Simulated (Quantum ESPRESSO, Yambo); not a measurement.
# WSeS (2H monolayer (Janus)): G0W0 with Yambo, start to end, part 2 of 3

Aim: the G0W0 gap of WSeS (2H monolayer (Janus)) on PBE, step by step.

Quantum ESPRESSO 7.5 and Yambo 5.3.0; PBE and many-body steps on it, plane waves. Known limits of the many-body steps: not at the basis limit; no spin-orbit coupling.

So far. Step 3 (Ground state): The gap is direct, at (0.333, 0.333, 0.000).

### Step 4. Bands along the symmetry lines

Level of this step: DFT, PBE, plane waves, norm-conserving pseudopotentials (Quantum ESPRESSO).

The cheap functional maps the bands first; the places of the edges decide which points the dearer methods must see.

pw.in

```
&control
  calculation = 'bands'
  prefix = 'x'
  outdir = 'o'
  pseudo_dir = 'pseudo'
/
&system
  ibrav = 0
  nat = 3
  ntyp = 3
  ecutwfc = 104.0
  nbnd = 28
  force_symmorphic = .true.
/
&electrons
  conv_thr = 1e-9
  electron_maxstep = 80
  diago_full_acc = .true.
  diago_thr_init = 5e-6
/
ATOMIC_SPECIES
  W 183.84 W.upf
  S 32.06 S.upf
  Se 78.971 Se.upf
CELL_PARAMETERS angstrom
  3.2527571204 -0.0000000001 0.0000000000
  -1.6263785601 2.8169702987 0.0000000000
  0.0000000000 0.0000000000 16.0000000000
ATOMIC_POSITIONS crystal
  W 0.3333333333 0.6666666667 0.5036943760
  S 0.6666666667 0.3333333333 0.5997470333
  Se 0.6666666667 0.3333333333 0.3965585907
K_POINTS crystal
  25
  0.00000000 0.00000000 0.00000000 1
  0.06250000 0.00000000 0.00000000 1
  0.12500000 0.00000000 0.00000000 1
  0.18750000 0.00000000 0.00000000 1
  0.25000000 0.00000000 0.00000000 1
  0.31250000 0.00000000 0.00000000 1
  0.37500000 0.00000000 0.00000000 1
  0.43750000 0.00000000 0.00000000 1
  0.50000000 0.00000000 0.00000000 1
  0.47916667 0.04166667 0.00000000 1
  0.45833333 0.08333333 0.00000000 1
  0.43750000 0.12500000 0.00000000 1
  0.41666666 0.16666666 0.00000000 1
  0.39583333 0.20833333 0.00000000 1
  0.37500000 0.25000000 0.00000000 1
  0.35416666 0.29166666 0.00000000 1
  0.33333333 0.33333333 0.00000000 1
  0.29166666 0.29166666 0.00000000 1
  0.25000000 0.25000000 0.00000000 1
  0.20833333 0.20833333 0.00000000 1
  0.16666666 0.16666666 0.00000000 1
  0.12500000 0.12500000 0.00000000 1
  0.08333333 0.08333333 0.00000000 1
  0.04166667 0.04166667 0.00000000 1
  0.00000000 0.00000000 0.00000000 1
```

On the command line:

```sh
OMP_NUM_THREADS=1 mpirun -n 8 pw.x -nk 8 -in pw.in > pw.out
```

Output:

```text
[banner, memory and clock lines left out]
Program PWSCF v.7.5 starts

     Atomic positions and unit cell read from directory:
     o/x.save/

     Message from routine setup:
     using ibrav=0 with symmetry is DISCOURAGED, use correct ibrav instead

     G-vector sticks info

     bravais-lattice index     =            0
     lattice parameter (alat)  =       6.1468  a.u.
     unit-cell volume          =     989.3512 (a.u.)^3
     number of atoms/cell      =            3
     number of atomic types    =            3
     number of electrons       =        44.00
     number of Kohn-Sham states=           28
     kinetic-energy cutoff     =     104.0000  Ry
     charge density cutoff     =     416.0000  Ry
     Exchange-correlation= PBE
                           (   1   4   3   4   0   0   0)

     celldm(1)=   6.146820  celldm(2)=   0.000000  celldm(3)=   0.000000
     celldm(4)=   0.000000  celldm(5)=   0.000000  celldm(6)=   0.000000

     crystal axes: (cart. coord. in units of alat)
               a(1) = (   1.000000  -0.000000   0.000000 )
               a(2) = (  -0.500000   0.866025   0.000000 )
               a(3) = (   0.000000   0.000000   4.918904 )

     reciprocal axes: (cart. coord. in units 2 pi/alat)
               b(1) = (  1.000000  0.577350 -0.000000 )
               b(2) = (  0.000000  1.154701 -0.000000 )
               b(3) = ( -0.000000 -0.000000  0.203297 )
     Pseudo is Norm-conserving + core correction, Zval = 14.0
     Generated using ONCVPSP code by D. R. Hamann
     Using radial grid of 1396 points,  8 beta functions with:
     Pseudo is Norm-conserving + core correction, Zval =  6.0
     Generated using ONCVPSP code by D. R. Hamann
     Using radial grid of 1146 points,  6 beta functions with:
     Pseudo is Norm-conserving + core correction, Zval = 24.0
     Generated using ONCVPSP code by D. R. Hamann
     Using radial grid of 1214 points,  6 beta functions with:
     W                14.00   183.84000     W ( 1.00)
     S                 6.00    32.06000     S ( 1.00)
     Se               24.00    78.97100     Se( 1.00)

      6 Sym. Ops. (no inversion) found

   Cartesian axes

     site n.     atom                  positions (alat units)
         1        W      tau(   1) = (  -0.0000000   0.5773503   2.4776243  )
         2        S      tau(   2) = (   0.5000000   0.2886751   2.9500981  )
         3        Se     tau(   3) = (   0.5000000   0.2886751   1.9506336  )

     number of k points=    25
                       cart. coord. in units 2pi/alat
        k(    1) = (   0.0000000   0.0000000   0.0000000), wk =   0.0800000
        k(    2) = (   0.0625000   0.0360844   0.0000000), wk =   0.0800000
        k(    3) = (   0.1250000   0.0721688   0.0000000), wk =   0.0800000
[...]
[... 13 further rows ...]
        k(   24) = (   0.0416667   0.0721688   0.0000000), wk =   0.0800000
        k(   25) = (   0.0000000   0.0000000   0.0000000), wk =   0.0800000

     Dense  grid:   141497 G-vectors     FFT dimensions: (  40,  40, 200)

     The potential is recalculated from file :
     o/x.save/charge-density

     Starting wfcs are   27 randomized atomic wfcs +    1 random wfcs

     Band Structure Calculation

     End of band structure calculation

          k = 0.0000 0.0000 0.0000 ( 17583 PWs)   bands (ev):

  -206.3350-145.8336-145.8336-145.7891 -72.5245 -46.0288 -46.0288 -45.9901
   -45.9901 -45.9763 -36.7493 -36.6165 -36.6165 -13.1996 -11.7206  -4.6531
    -1.1558  -1.1558  -0.6773   0.2607   0.2607   1.4630   4.4249   4.4249
     4.6612   4.6612   5.8023   6.6160

          k = 0.0625 0.0361 0.0000 ( 17641 PWs)   bands (ev):

  -206.3350-145.8336-145.8336-145.7891 -72.5241 -46.0288 -46.0286 -45.9901
   -45.9901 -45.9762 -36.7474 -36.6266 -36.6189 -13.1393 -11.6936  -4.5782
[...]
4.4901   4.6381   5.9509   6.7174

          k = 0.1250 0.0722 0.0000 ( 17649 PWs)   bands (ev):

  -206.3350-145.8337-145.8336-145.7891 -72.5228 -46.0288 -46.0281 -45.9904
[...]
4.3770   4.8595   6.2344   6.9500

[...]
k = 0.0417 0.0722 0.0000 ( 17640 PWs)   bands (ev):

  -206.3350-145.8336-145.8336-145.7891 -72.5239 -46.0288 -46.0286 -45.9902
[...]
4.4990   4.6489   5.9901   6.7441

          k = 0.0000 0.0000 0.0000 ( 17583 PWs)   bands (ev):

  -206.3350-145.8336-145.8336-145.7891 -72.5245 -46.0288 -46.0288 -45.9901
   -45.9901 -45.9763 -36.7493 -36.6165 -36.6165 -13.1996 -11.7206  -4.6531
    -1.1558  -1.1558  -0.6773   0.2607   0.2607   1.4630   4.4249   4.4249
     4.6612   4.6612   5.8023   6.6161

     XML data file, pseudopotentials, collected wavefunctions
```

The job ended after 29 s (8 MPI ranks of Arm Neoverse N1, shared host; peak memory 1.1 GiB).

Numbers from this step:

- gap: 1.695 eV
- k of the valence top: 0.3333, 0.3333, 0
- k of the conduction bottom: 0.3333, 0.3333, 0
- least direct gap: 1.695 eV

The gap is 1.695 eV, as in the run before at this level.

Electronic bands along the path, in eV, zero at the top of the highest filled band:

```
point  band 19  band 20  band 21  band 22  band 23  band 24  band 25  band 26
    Γ    -2.21    -1.27    -1.27    -0.07     2.90     2.90     3.13     3.13
    M    -3.19    -2.12    -1.03    -0.90     2.61     2.95     3.82     4.53
    K    -3.78    -3.24    -2.32     0.00     1.70     3.10     3.74     5.17
    Γ    -2.21    -1.27    -1.27    -0.07     2.90     2.90     3.13     3.13
```

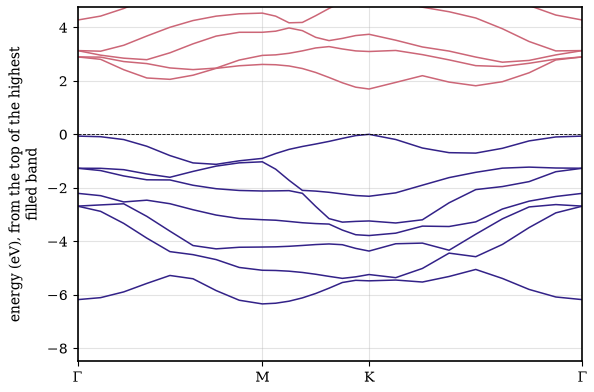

Electronic bands along the path; lines of filled and empty bands in two colours.

### Step 5. Empty states on the mesh, 6×6×1 mesh, 76 bands

The sums over transitions need many empty states on a uniform mesh; this step solves for them.

pw.in

```
&control
  calculation = 'nscf'
  prefix = 'x'
  outdir = 'o'
  pseudo_dir = 'pseudo'
/
&system
  ibrav = 0
  nat = 3
  ntyp = 3
  ecutwfc = 104.0
  nbnd = 76
  force_symmorphic = .true.
/
&electrons
  conv_thr = 1e-9
  electron_maxstep = 80
  diago_full_acc = .true.
  diago_thr_init = 5e-6
/
ATOMIC_SPECIES
  W 183.84 W.upf
  S 32.06 S.upf
  Se 78.971 Se.upf
CELL_PARAMETERS angstrom
  3.2527571204 -0.0000000001 0.0000000000
  -1.6263785601 2.8169702987 0.0000000000
  0.0000000000 0.0000000000 16.0000000000
ATOMIC_POSITIONS crystal
  W 0.3333333333 0.6666666667 0.5036943760
  S 0.6666666667 0.3333333333 0.5997470333
  Se 0.6666666667 0.3333333333 0.3965585907
K_POINTS automatic
  6 6 1 0 0 0
```

On the command line:

```sh
OMP_NUM_THREADS=1 mpirun -n 8 pw.x -nk 4 -in pw.in > pw.out
```

Output:

```text
[banner, memory and clock lines left out]
Program PWSCF v.7.5 starts

     Atomic positions and unit cell read from directory:
     o/x.save/

     Message from routine setup:
     using ibrav=0 with symmetry is DISCOURAGED, use correct ibrav instead

     bravais-lattice index     =            0
     lattice parameter (alat)  =       6.1468  a.u.
     unit-cell volume          =     989.3512 (a.u.)^3
     number of atoms/cell      =            3
     number of atomic types    =            3
     number of electrons       =        44.00
     number of Kohn-Sham states=           76
     kinetic-energy cutoff     =     104.0000  Ry
     charge density cutoff     =     416.0000  Ry
     Exchange-correlation= PBE
                           (   1   4   3   4   0   0   0)

     celldm(1)=   6.146820  celldm(2)=   0.000000  celldm(3)=   0.000000
     celldm(4)=   0.000000  celldm(5)=   0.000000  celldm(6)=   0.000000

     crystal axes: (cart. coord. in units of alat)
               a(1) = (   1.000000  -0.000000   0.000000 )
               a(2) = (  -0.500000   0.866025   0.000000 )
               a(3) = (   0.000000   0.000000   4.918904 )

     reciprocal axes: (cart. coord. in units 2 pi/alat)
               b(1) = (  1.000000  0.577350 -0.000000 )
               b(2) = (  0.000000  1.154701 -0.000000 )
               b(3) = ( -0.000000 -0.000000  0.203297 )
     Pseudo is Norm-conserving + core correction, Zval = 14.0
     Generated using ONCVPSP code by D. R. Hamann
     Using radial grid of 1396 points,  8 beta functions with:
     Pseudo is Norm-conserving + core correction, Zval =  6.0
     Generated using ONCVPSP code by D. R. Hamann
     Using radial grid of 1146 points,  6 beta functions with:
     Pseudo is Norm-conserving + core correction, Zval = 24.0
     Generated using ONCVPSP code by D. R. Hamann
     Using radial grid of 1214 points,  6 beta functions with:
     W                14.00   183.84000     W ( 1.00)
     S                 6.00    32.06000     S ( 1.00)
     Se               24.00    78.97100     Se( 1.00)

      6 Sym. Ops. (no inversion) found

   Cartesian axes

     site n.     atom                  positions (alat units)
         1        W      tau(   1) = (  -0.0000000   0.5773503   2.4776243  )
         2        S      tau(   2) = (   0.5000000   0.2886751   2.9500981  )
         3        Se     tau(   3) = (   0.5000000   0.2886751   1.9506336  )

     number of k points=     7
                       cart. coord. in units 2pi/alat
        k(    1) = (   0.0000000   0.0000000   0.0000000), wk =   0.0555556
        k(    2) = (   0.0000000   0.1924501   0.0000000), wk =   0.3333333
        k(    3) = (   0.0000000   0.3849002   0.0000000), wk =   0.3333333
        k(    4) = (  -0.0000000  -0.5773503   0.0000000), wk =   0.1666667
        k(    5) = (   0.1666667   0.2886751   0.0000000), wk =   0.3333333
        k(    6) = (   0.1666667   0.4811252   0.0000000), wk =   0.6666667
        k(    7) = (   0.3333333   0.5773503   0.0000000), wk =   0.1111111

     Dense  grid:   141497 G-vectors     FFT dimensions: (  40,  40, 200)

     The potential is recalculated from file :
     o/x.save/charge-density

     Starting wfcs are   27 randomized atomic wfcs +   49 random wfcs

     Band Structure Calculation

     End of band structure calculation

          k = 0.0000 0.0000 0.0000 ( 17583 PWs)   bands (ev):

  -206.3350-145.8336-145.8336-145.7891 -72.5245 -46.0288 -46.0288 -45.9901
   -45.9901 -45.9763 -36.7494 -36.6165 -36.6165 -13.1996 -11.7206  -4.6531
    -1.1558  -1.1558  -0.6773   0.2607   0.2607   1.4630   4.4249   4.4249
     4.6612   4.6612   5.8023   6.6159   6.7173   7.9296   9.6832   9.9977
[...]
27.3155  27.9229  28.1982  28.1982

          k = 0.0000 0.1925 0.0000 ( 17645 PWs)   bands (ev):

  -206.3350-145.8337-145.8336-145.7891 -72.5215 -46.0288 -46.0275 -45.9906
[...]
28.9426  29.0576  29.5108  29.5686

          k = 0.0000 0.3849 0.0000 ( 17727 PWs)   bands (ev):

  -206.3350-145.8337-145.8337-145.7891 -72.5156 -46.0289 -46.0250 -45.9916
[...]
22.3376  23.0545  23.6576  24.0682  24.2037  24.6940  25.1990  25.5134
    26.1773  26.7222  26.8061  27.2402  27.5884  27.8685  28.7996  28.8468
    29.4069  29.5719  29.6952  30.4734

          k =-0.0000-0.5774 0.0000 ( 17688 PWs)   bands (ev):

     [... further k-points ...]

     highest occupied, lowest unoccupied level (ev):     1.5289    3.2243

     XML data file, pseudopotentials, collected wavefunctions
```

Elapsed: 34 s, on 8 MPI ranks; peak memory 0.98 GiB.

Numbers from this step:

```
gap                                                           : 1.695 eV
k of the valence top                                          : 0.3333, 0.3333, 0
k of the conduction bottom                                    : 0.3333, 0.3333, 0
least direct gap                                              : 1.695 eV
k points computed                                             : 7
lowest point of the top converged band, above the valence top : 26.67 eV
```

On this mesh the gap is 1.695 eV.

### Step 6. Conversion and set-up

This step: Yambo 5.3.0; conversion and set-up on PBE, plane waves, norm-conserving pseudopotentials.

The states are converted to the many-body program's format and the q mesh is built.

On the command line:

```sh
(cd o/x.save; p2y > p2y.log; mv SAVE ../..); yambo > setup.log
```

Output:

```text
 Yambo, version 5.3.0

 [02] CORE Variables Setup
 =========================

  [02.01] Unit cells
  ==================

  Cell kind             :  HCP
  Atoms in the cell     :  W  S  Se
  number of W  atoms    :  1
  number of S  atoms    :  1
  number of Se atoms    :  1

  List of atomic masses
  Mass of W     :  183.8400
  Mass of S     :  32.06000
  Mass of Se    :  78.97100

  List of atomic coordinates    : [cc]
  W1       : -0.18136E-09   3.5489       15.230      order 1
  S1       :   3.07341   1.77443  18.13372  order 2
  Se1       :   3.07341   1.77443  11.99019  order 3

  Alat factors          :   6.14682   5.32330  30.23562 [a.u.]
  Direct lattice volume :  989.3512 [a.u.]
  Direct lattice vectors:  A[ 1 ]  A[ 2 ]  A[ 3 ]
   A[ 1 ]:   1.0000     -0.35499E-10   0.0000      [iru]
    6.1468     -0.18897E-09   0.0000      [cc]
   A[ 2 ]: -0.500000  1.000000  0.000000  [iru]
  -3.073410  5.323302  0.000000  [cc]
   A[ 3 ]:  0.000000  0.000000  1.000000  [iru]
    0.00000   0.00000  30.23562  [cc]

  Recip. lattice volume :  0.250720 [a.u.]
  Recip. lattice vectors:  B[ 1 ]  B[ 2 ]  B[ 3 ]
   B[ 1 ]:  1.000000  0.500000  0.000000  [iku]
   1.022185  0.590159 -0.000000  [cc]
   B[ 2 ]:  0.35499E-10   1.0000       0.0000      [iku]
   0.36287E-10   1.1803      -0.0000      [cc]
   B[ 3 ]:  0.000000  0.000000  1.000000  [iku]
  -0.000000 -0.000000  0.207807  [cc]

  [02.02] Symmetries
  ==================

  Inversion symmetry    : yes
  Spatial inversion     : no
  Inversion index       :   7
  K-space Time-reversal : yes
  Magnetic symmetries   : no
  Time-reversal derived K-space symmetries:   7  12
  Group table correct   : yes
  Symmetries units      :  [cc]

   [S  1]:   1.0000     -0.12975E-27   0.0000     -0.94687E-16   1.0000       0.0000       0.0000       0.0000       1.0000
   [S  2]: -0.500000  0.866025  0.000000 -0.866025 -0.500000  0.000000  0.000000  0.000000  1.000000
   [S  3]: -0.500000 -0.866025  0.000000  0.866025 -0.500000  0.000000  0.000000  0.000000  1.000000
   [S  4]:  -1.0000      0.61486E-10   0.0000      0.70999E-10   1.0000       0.0000       0.0000       0.0000       1.0000
   [S  5]:  0.500000  0.866025  0.000000  0.866025 -0.500000  0.000000  0.000000  0.000000  1.000000
   [S  6]:  0.500000 -0.866025  0.000000 -0.866025 -0.500000  0.000000  0.000000  0.000000  1.000000
   [S* 7]:  -1.0000      0.12975E-27  -0.0000      0.94687E-16  -1.0000      -0.0000      -0.0000      -0.0000      -1.0000
   [S* 8]:  0.500000 -0.866025 -0.000000  0.866025  0.500000 -0.000000 -0.000000 -0.000000 -1.000000
   [S* 9]:  0.500000  0.866025 -0.000000 -0.866025  0.500000 -0.000000 -0.000000 -0.000000 -1.000000
   [S*10]:   1.0000     -0.61486E-10  -0.0000     -0.70999E-10  -1.0000      -0.0000      -0.0000      -0.0000      -1.0000
   [S*11]: -0.500000 -0.866025 -0.000000 -0.866025  0.500000 -0.000000 -0.000000 -0.000000 -1.000000
[...]
K/Q-points units:
  rlu = crystal or reduced units; cc = cartesian coordinates; iku = interal k-units

  K [1]          [rlu]:  0.000000  0.000000  0.000000
         WF components:  17583
  K [2]          [rlu]: -0.53087E-27  0.16667       0.0000
         WF components:  17645
  K [3]          [rlu]:  0.22234E-26  0.33333       0.0000
         WF components:  17727
  K [4]          [rlu]: -0.82088E-26 -0.50000       0.0000
         WF components:  17688
  K [5]          [rlu]:  0.166667  0.166667  0.000000
         WF components:  17730
  K [6]          [rlu]:  0.166667  0.333333  0.000000
         WF components:  17757
  K [7]          [rlu]:  0.333333  0.333333  0.000000
         WF components:  17778

  [02.05] Energies & Occupations
  ==============================

  [X] === General ===
  [X] Electronic Temperature                        :  0.000000  0.000000 [eV K]
  [X] Bosonic    Temperature                        :  0.000000  0.000000 [eV K]
  [X] Finite Temperature mode                       : no
  [X] El. density                                   :  0.30012E+24 [cm-3]
  [X] Fermi Level                                   :  1.528913 [eV]

  [X] === Gaps and Widths ===
  [X] Conduction Band Min                           :  1.695346 [eV]
  [X] Valence Band Max                              :  0.000000 [eV]
  [X] Filled Bands                                  :  22
  [X] Empty Bands                                   :   23   76
  [X] Direct Gap                                    :  1.695346 [eV]
  [X] Direct Gap localized at k                     :   7
  [X] Indirect Gap                                  :  1.695346 [eV]
  [X] Indirect Gap between kpts                     :   7   7
  [X] Last valence band width                       :  1.114248 [eV]
  [X] 1st conduction band width                     :  1.200655 [eV]

  E @ K [1]:  [eV]
  -207.8639 -147.3625 -147.3625 -147.3180  -74.0534  -47.5577  -47.5577  -47.5190
[...]
occ @ K [1]
[...]
E @ K [2]:  [eV]
[...]
occ @ K [2]
[...]
E @ K [3]:  [eV]
[...]
occ @ K [3]
[...]
E @ K [4]:  [eV]
[...]
occ @ K [4]
[...]
E @ K [5]:  [eV]
[...]
occ @ K [5]
[...]
E @ K [6]:  [eV]
[...]
occ @ K [6]
[...]
E @ K [7]:  [eV]
[...]
occ @ K [7]
[...]
0.000000  0.000000  0.000000  0.000000  0.000000  0.000000  0.000000  0.000000
   0.000000  0.000000  0.000000  0.000000  0.000000  0.000000  0.000000  0.000000

 [03] Transferred momenta grid and indexing
 ==========================================

 IBZ Q-points                                      :   7
 BZ  Q-points                                      :   36

 K/Q-points units:
 rlu = crystal or reduced units; cc = cartesian coordinates; iku = interal k-units

 Q [1]          [rlu]:  0.000000  0.000000  0.000000
 Q [2]          [rlu]: -0.18222E-16  0.16667       0.0000
 Q [3]          [rlu]: -0.36445E-16  0.33333       0.0000
 Q [4]          [rlu]:  0.54667E-16 -0.50000       0.0000
 Q [5]          [rlu]:  0.166667  0.166667  0.000000
 Q [6]          [rlu]:  0.166667  0.333333  0.000000
 Q [7]          [rlu]:  0.333333  0.333333  0.000000

  [03.01] X indexes
  =================

   [03.01.01] Sigma indexes
   ========================

 [06] Game Over & Game summary
```

(Part 2 of 3 ends here.)

[Paths, hosts, dates, memory and timing lines, banners, echoed tables and standing remarks are left out of the program output.]

[Logs are printed without paths, hosts, clocks, repeated set-up lines and the standing remarks that a program may print on its own settings, such as how far it seeks lower states.]

[Runs of the session that timed out or met a known fault of the program may be left out.]

[Hosts, paths, dates, database ids (printed as entryN), source tags and the programs' standing remarks are cut or masked in the printed files.]
